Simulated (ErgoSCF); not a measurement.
**AlHF (SMILES [F][AlH]): USVWN5/6-31++G(d,p) (spherical functions)**

What is the vertical doublet–quartet gap of AlHF at USVWN5/6-31++G** (spherical functions)? 

Program for the calculation: ErgoSCF 3.8.

9 further runs of the same task are left out: 5 that didn't finish, 4 set aside as unsound or not needed.

## Step 1: The system as given

The species is AlHF (3 atoms), meant as a doublet with charge 0. As SMILES, `[F][AlH]`. The coordinates come from a PBE0-D4/def2-TZVP relaxation.

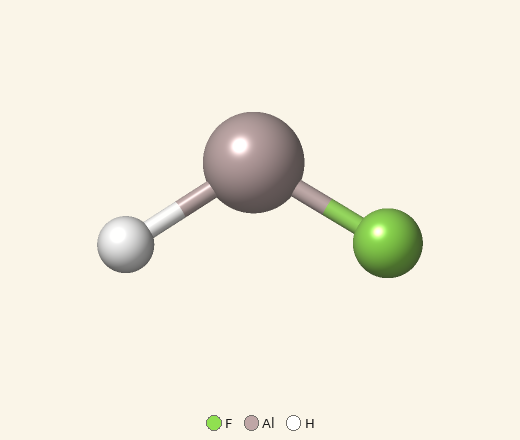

Viewed from a chosen angle; fluorine green, aluminium light grey, hydrogen white.

## Step 2: A single-point energy at USVWN5/6-31++G(d,p) (spherical functions)

Contents of input.xyz:

```xyz
3

F      0.907100     0.893200     0.585600
Al    -0.432500     0.318000    -0.199500
H     -0.485400    -1.276100    -0.399300
```

Launch:

```
$ ergo -m input.xyz -e 'set_nthreads(1)' -e 'scf.convergence_threshold = 1e-06' -e 'scf.output_mulliken_pop = 1' -e 'tmpdir = "."' -e 'scf.use_diagonalization = 1' -e 'spin_polarization = 1' -e 'scf.max_number_of_iterations = 150' -e 'basis = "6-31++Gss"' -e 'run "SVWN5"'
```

Standard output:

```text
[...]
INSC SCF_general constructor, number of basis functions: 46
[...]
INSC Energy   1 =       -148.29579664050
[...]
INDE E_LUMO =         -0.13975280981
[...]
INSC Energy  28 =       -341.17997616271  ( diff     -0.000000000031719 )
[...]
RESC CONVERGED after  28 iterations.
RESC FINAL ENERGY:       -341.17997616271
RESC FINAL <S2> =          0.75122546736
[...]
INSC SCF: dipole_moment_x [atomic units] =      -0.56789208
INSC SCF: dipole_moment_y [atomic units] =      -0.13185162
INSC SCF: dipole_moment_z [atomic units] =      -0.32079690
[...]
```

Wall time 5.1 s (1 thread of Arm Neoverse V2, shared host).

## Step 3: The quartet

Contents of geom.xyz:

```xyz
3
AlFH
F      0.907100     0.893200     0.585600
Al    -0.432500     0.318000    -0.199500
H     -0.485400    -1.276100    -0.399300
```

Launch:

```
$ ergo -m geom.xyz -e 'set_nthreads(1)' -e 'scf.output_mulliken_pop = 1' -e 'scf.max_number_of_iterations = 150' -e 'spin_polarization = 3' -e 'scf.use_diagonalization = 1' -e 'basis = "6-31++Gss"' -e 'scf.convergence_threshold = 1e-06' -e 'tmpdir = "."' -e 'run "SVWN5"'
```

Standard output:

```text
[...]
INSC SCF_general constructor, number of basis functions: 46
[...]
INSC Energy   1 =       -148.32283140174
[...]
INDE E_LUMO =         -0.34553837662
[...]
INSC Energy  37 =       -340.96071160731  ( diff     -0.000000000015405 )
[...]
RESC CONVERGED after  37 iterations.
RESC FINAL ENERGY:       -340.96071160731
RESC FINAL <S2> =          3.75109179012
[...]
INSC SCF: dipole_moment_x [atomic units] =      -0.25559028
INSC SCF: dipole_moment_y [atomic units] =      -0.94451658
INSC SCF: dipole_moment_z [atomic units] =      -0.23947896
[...]
```

It took 6.6 s on 1 thread of Arm Neoverse V2, shared host.

## Step 4: Summary of results

At USVWN5/6-31++G** (spherical functions):

| quantity | value |
| --- | --- |
| doublet: total energy | -341.17998 Eh |
| doublet: dipole moment | 1.69 D |
| doublet: ⟨S²⟩ | 0.751 |
| quartet: total energy | -340.96071 Eh |
| quartet: dipole moment | 2.56 D |
| quartet: ⟨S²⟩ | 3.751 |
| vertical energy of the quartet above the doublet | 5.966 eV |

At this shape the quartet lies 5.97 eV (576 kJ/mol) above the doublet. Mulliken charges (doublet) run from -0.36 on F1 to +0.46 on Al2; in a basis this large or diffuse they mean little. Mulliken charges (quartet) run from -0.22 on F1 to +0.23 on H3; in a basis this large or diffuse they mean little.
